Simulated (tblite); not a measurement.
Run report: C$_{7}$H$_{13}$Ga, geometry relaxation (part 2 of 4)

C$_{7}$H$_{13}$Ga, SMILES CCC[C]([GaH2])=C1CC1; GFN2-xTB geometry optimisation, gas phase (tblite 0.8.0). It belongs to a series of runs on one base structure; here: H on C replaced by nPr.

Geometry of the input (Å):
```
C  -2.3386  -0.5899  0.5451
C  -2.1140  0.2144  -0.7027
C  -0.7117  0.0316  -1.2906
C  0.3669  0.4298  -0.4061
Ga 0.4137  2.4487  0.2996
C  1.3334  -0.3867  0.0258
C  2.5753  -0.4035  0.8937
C  2.1121  -1.6319  0.1714
H  -3.4462  -0.5208  0.7553
H  -1.8263  -0.2213  1.4519
H  -2.1658  -1.6780  0.3676
H  -2.3372  1.2692  -0.4931
H  -2.8388  -0.1049  -1.4729
H  -0.6584  -0.9840  -1.7188
H  -0.7222  0.7276  -2.1793
H  0.7202  2.8695  1.8585
H  1.4545  3.1967  -0.7548
H  3.3770  0.2138  0.4730
H  2.4153  -0.4626  1.9981
H  2.8094  -1.9901  -0.6023
H  1.5726  -2.4107  0.7801
```

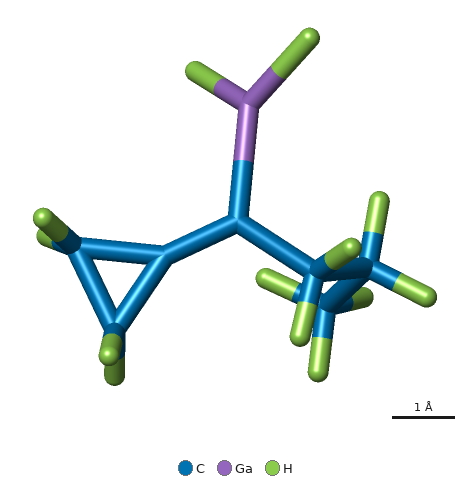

**Figure 1.** The geometry at step 51 of the log (stick view, seen at a tilt).

## Trajectory as extended XYZ, continued
```
21
Properties=species:S:1:pos:R:3:forces:R:3 step=29 energy=-618.18047
C    -2.3275   -0.5857    0.5315    0.0230   0.0350  -0.0280
C    -2.0873    0.2438   -0.7234    0.0670  -0.0290  -0.0860
C    -0.6974   -0.0259   -1.3118    0.0320   0.0390  -0.0090
C     0.3903    0.4712   -0.3861   -0.0430   0.0480   0.0550
Ga    0.6078    2.3791    0.2282   -0.0100  -0.0060  -0.0470
C     1.3094   -0.3309    0.1166   -0.0020  -0.0370  -0.0400
C     2.5250   -0.4305    0.9338   -0.0030  -0.0140  -0.0130
C     1.9968   -1.6254    0.1573   -0.0720  -0.0070  -0.0410
H    -3.3541   -0.4760    0.8768    0.0580  -0.0030   0.0130
H    -1.6504   -0.2718    1.3250    0.0020   0.0190   0.0220
H    -2.1372   -1.6362    0.3171   -0.0660   0.0200   0.0410
H    -2.1815    1.3201   -0.4917    0.0800  -0.0880   0.0160
H    -2.8492    0.0012   -1.4676    0.0110  -0.0030  -0.0340
H    -0.5661   -1.1001   -1.4825   -0.0590   0.0780  -0.0340
H    -0.6064    0.4932   -2.2749   -0.0250  -0.0270   0.0600
H     0.5705    2.7835    1.7470   -0.0180   0.0040   0.1280
H     1.0985    3.5872   -0.6793   -0.0850  -0.0040  -0.0520
H     3.4211    0.0656    0.5859    0.1010  -0.0260  -0.0190
H     2.4409   -0.4669    2.0109   -0.0320   0.0530   0.0410
H     2.5290   -1.9387   -0.7309    0.0130  -0.0450   0.0280
H     1.5591   -2.4401    0.7176    0.0280  -0.0070  -0.0010
21
Properties=species:S:1:pos:R:3:forces:R:3 step=33 energy=-618.19668
C    -2.3024   -0.5683    0.5317    0.0120  -0.0670   0.0260
C    -2.0509    0.2418   -0.7334   -0.0390  -0.0120   0.1040
C    -0.6697   -0.0449   -1.3175   -0.0320   0.0370  -0.0240
C     0.4076    0.4861   -0.3991   -0.0070  -0.0590   0.0410
Ga    0.5650    2.3959    0.2300   -0.0310   0.0380   0.0690
C     1.3216   -0.3160    0.1102    0.0550   0.0580   0.0160
C     2.5303   -0.4492    0.9338    0.0350   0.0130  -0.0190
C     1.9701   -1.6260    0.1488   -0.0020  -0.0370   0.0330
H    -3.3193   -0.4263    0.8924    0.0420   0.0600   0.0150
H    -1.6019   -0.2850    1.3190   -0.0330   0.0530  -0.0460
H    -2.1626   -1.6263    0.3236   -0.0150  -0.0520   0.0060
H    -2.0961    1.3168   -0.4885   -0.0860   0.0170  -0.0570
H    -2.8303    0.0142   -1.4669    0.0850   0.0630   0.0080
H    -0.5476   -1.1197   -1.4755    0.0410   0.0050   0.0430
H    -0.5884    0.4465   -2.2883    0.0260   0.1080  -0.1240
H     0.5505    2.7709    1.7773    0.0000  -0.0350  -0.0560
H     0.9407    3.6463   -0.6814   -0.0850  -0.0270  -0.0160
H     3.4422    0.0268    0.5918    0.0230  -0.0740  -0.0120
H     2.4458   -0.4858    2.0136   -0.0490   0.0480  -0.0600
H     2.4930   -1.9670   -0.7339    0.0320  -0.0210   0.0270
H     1.4937   -2.4139    0.7117    0.0290  -0.1150   0.0270
21
Properties=species:S:1:pos:R:3:forces:R:3 step=37 energy=-618.21151
C    -2.2869   -0.5670    0.5363   -0.0240   0.0670  -0.0270
C    -2.0281    0.2371   -0.7299    0.0200   0.0680  -0.0990
C    -0.6534   -0.0444   -1.3294    0.0560   0.0260   0.0360
C     0.4145    0.4886   -0.3968    0.0850   0.0630  -0.0670
Ga    0.5275    2.4032    0.2498   -0.0470  -0.0610  -0.0760
C     1.3443   -0.3035    0.0971   -0.0370  -0.1280  -0.0440
C     2.5420   -0.4615    0.9268   -0.0180  -0.0460   0.0060
C     1.9559   -1.6344    0.1509    0.0500  -0.0210   0.0330
H    -3.2908   -0.3767    0.9064   -0.0420  -0.0010   0.0160
H    -1.5778   -0.2797    1.3116    0.0640  -0.0420   0.0090
H    -2.1889   -1.6329    0.3393    0.0270   0.0360   0.0150
H    -2.0571    1.3144   -0.4959   -0.1270   0.0600   0.0470
H    -2.8032    0.0314   -1.4680   -0.0700  -0.0350  -0.0350
H    -0.5246   -1.1202   -1.4802    0.0400   0.0390   0.0000
H    -0.5739    0.4506   -2.3076    0.0050  -0.0060   0.1380
H     0.5394    2.7600    1.7945    0.0100  -0.0050  -0.0160
H     0.8046    3.6589   -0.6907   -0.0780  -0.0100   0.0270
H     3.4713   -0.0184    0.5901    0.0170  -0.0620  -0.0180
H     2.4357   -0.4760    2.0029    0.0020   0.0290   0.0270
H     2.4845   -1.9990   -0.7201    0.0140   0.0100   0.0370
H     1.4559   -2.4136    0.7124    0.0570   0.0210  -0.0090
21
Properties=species:S:1:pos:R:3:forces:R:3 step=40 energy=-618.22694
C    -2.2735   -0.5540    0.5375    0.0220   0.0890  -0.0040
C    -2.0047    0.2464   -0.7373   -0.0920  -0.0190   0.0580
C    -0.6273   -0.0372   -1.3344   -0.0810   0.0210   0.0610
C     0.4424    0.4986   -0.4084    0.1040  -0.1160  -0.0300
Ga    0.4733    2.4011    0.2576    0.0210   0.0090  -0.1000
C     1.3638   -0.3097    0.0772    0.0550  -0.0040   0.0470
C     2.5522   -0.4829    0.9203   -0.0030   0.0690   0.0490
C     1.9527   -1.6493    0.1614   -0.0920  -0.0600  -0.1010
H    -3.2670   -0.3204    0.9245    0.0960  -0.0710  -0.0520
H    -1.5400   -0.2834    1.3025   -0.0270  -0.0590  -0.0710
H    -2.2103   -1.6315    0.3575   -0.0040   0.2520  -0.0280
H    -2.0465    1.3275   -0.4972   -0.0360  -0.0660  -0.0020
H    -2.7842    0.0442   -1.4749   -0.0010  -0.0500  -0.0010
H    -0.4879   -1.1138   -1.4808   -0.0340   0.0890  -0.0160
H    -0.5548    0.4584   -2.3102    0.0240  -0.0010   0.0590
H     0.5309    2.7450    1.8016    0.0020   0.0010  -0.0060
H     0.6375    3.6703   -0.6917   -0.0860  -0.0060   0.0450
H     3.5009   -0.0839    0.5864    0.0140   0.0080  -0.0200
H     2.4270   -0.4607    1.9925    0.0280  -0.0060   0.0970
H     2.4798   -2.0339   -0.6970    0.1080  -0.0330  -0.0800
H     1.4268   -2.4138    0.7125   -0.0160  -0.0470   0.0940
21
Properties=species:S:1:pos:R:3:forces:R:3 step=44 energy=-618.24460
C    -2.2479   -0.5223    0.5385   -0.0100  -0.0050   0.0100
C    -1.9826    0.2591   -0.7405    0.0460   0.0320  -0.0240
C    -0.6029   -0.0291   -1.3332    0.0250  -0.0040  -0.0270
C     0.4863    0.5019   -0.4277   -0.0760   0.0250   0.0590
Ga    0.4132    2.4010    0.2447    0.0680   0.0320  -0.0070
C     1.3948   -0.3139    0.0656   -0.0090  -0.0230  -0.0040
C     2.5660   -0.5109    0.9215    0.0200  -0.0870   0.0050
C     1.9356   -1.6734    0.1632    0.0680   0.0110   0.0540
H    -3.2202   -0.2588    0.9446   -0.0550   0.0250   0.0450
H    -1.4869   -0.2974    1.2849    0.0510   0.0720   0.0200
H    -2.2363   -1.5936    0.3621    0.0260  -0.0590  -0.1090
H    -2.0292    1.3382   -0.5018    0.0060   0.0470  -0.0390
H    -2.7620    0.0545   -1.4787    0.0270  -0.0590   0.0240
H    -0.4492   -1.1014   -1.4717   -0.1370  -0.0540  -0.0330
H    -0.5255    0.4514   -2.3142   -0.0210   0.0590   0.0030
H     0.5169    2.7228    1.7964    0.0020   0.0010  -0.0350
H     0.4006    3.7003   -0.6733   -0.0770  -0.0190   0.0170
H     3.5335   -0.1590    0.5858   -0.0290   0.0270   0.0180
H     2.4301   -0.4568    1.9942    0.0450  -0.0520  -0.0180
H     2.4763   -2.0795   -0.6826   -0.0120   0.0040   0.0550
H     1.3803   -2.4163    0.7220    0.0420   0.0290  -0.0140
21
Properties=species:S:1:pos:R:3:forces:R:3 step=48 energy=-618.25833
C    -2.2347   -0.4992    0.5431    0.0110  -0.0110  -0.0410
C    -1.9691    0.2712   -0.7416    0.0090   0.0460  -0.0460
C    -0.5908   -0.0191   -1.3357    0.0240  -0.0030  -0.0030
C     0.5012    0.4935   -0.4202    0.0430  -0.0190   0.0040
Ga    0.4025    2.3987    0.2373   -0.0250  -0.0770   0.0120
C     1.4208   -0.3228    0.0559   -0.0810  -0.0770   0.0280
C     2.5824   -0.5398    0.9244   -0.0280   0.1270  -0.0130
C     1.9416   -1.6919    0.1727   -0.0160   0.0160  -0.0010
H    -3.1986   -0.2177    0.9637    0.0430   0.0000   0.0110
H    -1.4522   -0.2860    1.2734   -0.0310  -0.0060   0.0090
H    -2.2490   -1.5670    0.3415    0.0440  -0.0490   0.0400
H    -2.0244    1.3515   -0.5192   -0.0010   0.0830  -0.0410
H    -2.7419    0.0391   -1.4765   -0.0290   0.0120  -0.0150
H    -0.4619   -1.0933   -1.4930   -0.0500   0.0040  -0.0300
H    -0.5110    0.4840   -2.3078   -0.0120  -0.0090   0.0530
H     0.5118    2.7140    1.7817    0.0440   0.0270   0.0390
H     0.2179    3.6899   -0.6564   -0.0410   0.0240  -0.0490
H     3.5517   -0.2008    0.5887    0.0690   0.0350  -0.0080
H     2.4437   -0.4578    1.9931    0.0170  -0.0880   0.0450
H     2.4888   -2.1159   -0.6587   -0.0230  -0.0180   0.0240
H     1.3623   -2.4136    0.7330    0.0330  -0.0190  -0.0190
21
Properties=species:S:1:pos:R:3:forces:R:3 step=51 energy=-618.26410
C    -2.2304   -0.4920    0.5406    0.0210   0.0150  -0.0060
C    -1.9653    0.2806   -0.7456   -0.0510  -0.0140   0.0360
C    -0.5859   -0.0125   -1.3364   -0.0710   0.0000  -0.0030
C     0.5087    0.4864   -0.4185   -0.0400  -0.0330  -0.0350
Ga    0.3909    2.3877    0.2385   -0.0150  -0.0180   0.0490
C     1.4232   -0.3356    0.0536    0.0070   0.0690   0.0560
C     2.5869   -0.5367    0.9238    0.0200  -0.0350   0.0190
C     1.9480   -1.6976    0.1781    0.0260  -0.0210   0.0200
H    -3.1896   -0.2042    0.9684    0.0250  -0.0270  -0.0230
H    -1.4489   -0.2815    1.2736   -0.0040  -0.0080  -0.0160
H    -2.2475   -1.5625    0.3409    0.0350   0.0420   0.0380
H    -2.0301    1.3652   -0.5317    0.0160  -0.0260  -0.0360
H    -2.7379    0.0320   -1.4768    0.0020   0.0630  -0.0200
H    -0.4737   -1.0857   -1.5127    0.0000   0.0140  -0.0070
H    -0.5094    0.5055   -2.2978    0.0310   0.0140  -0.0470
H     0.5211    2.7174    1.7811    0.0450   0.0170   0.0150
H     0.1548    3.6728   -0.6562   -0.0360   0.0020  -0.0450
H     3.5625   -0.2075    0.5871   -0.0490   0.0340   0.0170
H     2.4520   -0.4676    1.9954    0.0180  -0.0280  -0.0140
H     2.4996   -2.1340   -0.6421   -0.0080  -0.0050  -0.0390
H     1.3621   -2.4134    0.7365    0.0280  -0.0540   0.0420
21
Properties=species:S:1:pos:R:3:forces:R:3 step=55 energy=-618.27092
C    -2.2254   -0.4842    0.5363   -0.0210   0.0070   0.0180
C    -1.9760    0.2910   -0.7485    0.0440  -0.0040  -0.0630
C    -0.5991   -0.0057   -1.3399    0.0830   0.0030  -0.0240
C     0.5009    0.4714   -0.4157    0.0170   0.0210   0.0800
Ga    0.3891    2.3780    0.2438   -0.0340   0.0140  -0.0140
C     1.4150   -0.3444    0.0714   -0.0210  -0.1000  -0.0260
C     2.5903   -0.5399    0.9299   -0.0340  -0.0180   0.0040
C     1.9602   -1.7049    0.1874   -0.0460  -0.0210  -0.0330
H    -3.1846   -0.2129    0.9678   -0.0680  -0.0010   0.0100
H    -1.4484   -0.2724    1.2708    0.0590   0.0590   0.0030
H    -2.2255   -1.5535    0.3392    0.0100  -0.0180  -0.0110
H    -2.0433    1.3769   -0.5529    0.0090  -0.0030   0.0580
H    -2.7416    0.0381   -1.4839   -0.0630   0.0230  -0.0040
H    -0.5041   -1.0775   -1.5289    0.0440  -0.0140  -0.0230
H    -0.5062    0.5265   -2.2941   -0.0050  -0.0250  -0.0070
H     0.5469    2.7270    1.7814    0.0480   0.0130   0.0000
H     0.1213    3.6576   -0.6683   -0.0210  -0.0540   0.0090
H     3.5562   -0.1892    0.5893   -0.0250   0.0260  -0.0020
H     2.4673   -0.4920    2.0028    0.0010   0.0190   0.0330
H     2.5059   -2.1387   -0.6400   -0.0290   0.0480  -0.0210
H     1.3924   -2.4341    0.7519    0.0500   0.0250   0.0130
21
Properties=species:S:1:pos:R:3:forces:R:3 step=59 energy=-618.27889
C    -2.2223   -0.4707    0.5357    0.0130  -0.0150  -0.0420
C    -1.9793    0.2977   -0.7608   -0.0070   0.0010   0.0630
C    -0.5965    0.0033   -1.3495   -0.0440  -0.0200   0.0370
C     0.4964    0.4540   -0.3997   -0.0320  -0.0100  -0.0280
Ga    0.3689    2.3597    0.2586    0.0040   0.0170  -0.0110
C     1.4066   -0.3700    0.0807   -0.0500   0.0440   0.0540
C     2.5897   -0.5493    0.9360   -0.0280   0.0410  -0.0050
C     1.9700   -1.7198    0.1921    0.0360   0.0100   0.0250
H    -3.1901   -0.2137    0.9659    0.0740   0.0050  -0.0300
H    -1.4384   -0.2465    1.2660   -0.0850   0.0640  -0.0660
H    -2.2048   -1.5432    0.3479   -0.0040   0.0220  -0.0180
H    -2.0496    1.3837   -0.5619    0.0480  -0.0090   0.0490
H    -2.7580    0.0552   -1.4909    0.0740  -0.0320   0.0500
H    -0.5075   -1.0641   -1.5669    0.0410  -0.0050   0.0100
H    -0.4977    0.5556   -2.2921    0.0270  -0.0060   0.0230
H     0.5929    2.7447    1.7823    0.0330   0.0040  -0.0320
H     0.0491    3.6080   -0.6804   -0.0250  -0.0440   0.0270
H     3.5436   -0.1692    0.5906   -0.0330  -0.0160  -0.0210
H     2.4818   -0.5059    2.0122   -0.0390  -0.0060  -0.0260
H     2.5114   -2.1433   -0.6416   -0.0050  -0.0040  -0.0310
H     1.4250   -2.4494    0.7752    0.0010  -0.0420  -0.0280
21
Properties=species:S:1:pos:R:3:forces:R:3 step=62 energy=-618.28510
C    -2.2129   -0.4606    0.5293   -0.0050   0.0110   0.0070
C    -1.9737    0.3053   -0.7637    0.0240   0.0050  -0.0250
C    -0.5924    0.0034   -1.3528   -0.0250  -0.0110  -0.0140
C     0.4914    0.4446   -0.3891   -0.0250   0.0110  -0.0780
Ga    0.3514    2.3526    0.2610    0.0140  -0.0120  -0.0060
C     1.3916   -0.3848    0.0988    0.0090   0.0600   0.0180
C     2.5833   -0.5528    0.9414    0.0230  -0.0580   0.0080
C     1.9727   -1.7294    0.1963   -0.0100   0.0400   0.0170
H    -3.1758   -0.2049    0.9652   -0.0290   0.0130  -0.0240
H    -1.4317   -0.2151    1.2511    0.0030  -0.0200   0.0340
H    -2.1927   -1.5318    0.3432    0.0280  -0.0150   0.0150
H    -2.0327    1.3910   -0.5578    0.0280  -0.0140   0.0060
H    -2.7580    0.0660   -1.4853    0.0430  -0.0130  -0.0330
H    -0.4964   -1.0620   -1.5825   -0.0240   0.0180   0.0540
H    -0.4825    0.5598   -2.2938    0.0090   0.0040   0.0800
H     0.6298    2.7537    1.7691    0.0360   0.0120  -0.0140
H    -0.0423    3.5789   -0.6744   -0.0180  -0.0300   0.0140
H     3.5304   -0.1609    0.5911   -0.0350   0.0020  -0.0330
H     2.4897   -0.5247    2.0192   -0.0530  -0.0010  -0.0180
H     2.5014   -2.1464   -0.6511   -0.0100   0.0360   0.0350
H     1.4404   -2.4651    0.7845    0.0170  -0.0370  -0.0440
21
Properties=species:S:1:pos:R:3:forces:R:3 step=66 energy=-618.28907
C    -2.2095   -0.4537    0.5268    0.0000  -0.0060   0.0110
C    -1.9710    0.3103   -0.7677   -0.0100  -0.0160   0.0330
C    -0.5928    0.0039   -1.3531    0.0380   0.0100   0.0280
C     0.4893    0.4397   -0.3903    0.0450   0.0150   0.0560
Ga    0.3462    2.3433    0.2627    0.0120   0.0220  -0.0010
C     1.3825   -0.3886    0.1120   -0.0050  -0.0290  -0.0230
C     2.5804   -0.5594    0.9460   -0.0290   0.0520   0.0020
C     1.9712   -1.7314    0.2006   -0.0150  -0.0290  -0.0270
H    -3.1758   -0.2011    0.9582   -0.0080  -0.0140  -0.0230
H    -1.4301   -0.1991    1.2489   -0.0260  -0.0250   0.0270
H    -2.1768   -1.5261    0.3447    0.0020   0.0150   0.0250
H    -2.0244    1.3945   -0.5559   -0.0020  -0.0030  -0.0300
H    -2.7519    0.0697   -1.4919    0.0150   0.0100  -0.0170
H    -0.4991   -1.0591   -1.5841   -0.0230  -0.0390   0.0080
H    -0.4729    0.5706   -2.2823   -0.0090   0.0130  -0.0590
H     0.6633    2.7625    1.7578    0.0380   0.0050  -0.0170
H    -0.0952    3.5525   -0.6717   -0.0160  -0.0100   0.0100
H     3.5166   -0.1540    0.5845    0.0110  -0.0050   0.0170
H     2.4838   -0.5345    2.0223    0.0010   0.0070   0.0180
H     2.4978   -2.1381   -0.6512    0.0210   0.0270  -0.0350
H     1.4595   -2.4851    0.7834   -0.0380   0.0000  -0.0060
21
Properties=species:S:1:pos:R:3:forces:R:3 step=70 energy=-618.29200
C    -2.2034   -0.4478    0.5293   -0.0140   0.0010  -0.0140
C    -1.9595    0.3113   -0.7667    0.0200   0.0200  -0.0240
C    -0.5815    0.0035   -1.3538   -0.0240  -0.0080  -0.0230
C     0.4957    0.4437   -0.3877   -0.0340  -0.0180  -0.0430
Ga    0.3347    2.3412    0.2637    0.0210   0.0320  -0.0070
C     1.3801   -0.3910    0.1156    0.0020   0.0090   0.0070
C     2.5743   -0.5620    0.9499    0.0180  -0.0520   0.0090
C     1.9646   -1.7346    0.1977    0.0370   0.0180   0.0070
H    -3.1732   -0.1907    0.9488   -0.0190  -0.0200   0.0080
H    -1.4301   -0.1966    1.2594   -0.0240   0.0050   0.0060
H    -2.1713   -1.5199    0.3515   -0.0070  -0.0240   0.0110
H    -2.0057    1.3962   -0.5595   -0.0300   0.0120  -0.0090
H    -2.7392    0.0758   -1.4948    0.0120  -0.0070   0.0190
H    -0.4933   -1.0635   -1.5787    0.0070   0.0370   0.0030
H    -0.4653    0.5687   -2.2882   -0.0050  -0.0490   0.0310
H     0.6979    2.7693    1.7400    0.0450   0.0190   0.0230
H    -0.1658    3.5333   -0.6576   -0.0140   0.0060  -0.0030
H     3.5085   -0.1530    0.5854    0.0060  -0.0290   0.0400
H     2.4821   -0.5447    2.0272   -0.0050   0.0160  -0.0040
H     2.4949   -2.1319   -0.6567    0.0000   0.0060  -0.0100
H     1.4467   -2.4902    0.7744    0.0080   0.0260  -0.0270
```

Cost: the GFN2-xTB geometry optimisation behind this (21 atoms in its input) took 1.2 s (wall time) on one thread of Arm Neoverse V1, with a peak memory of 0.18 GiB. The host was shared, so the time is rough.
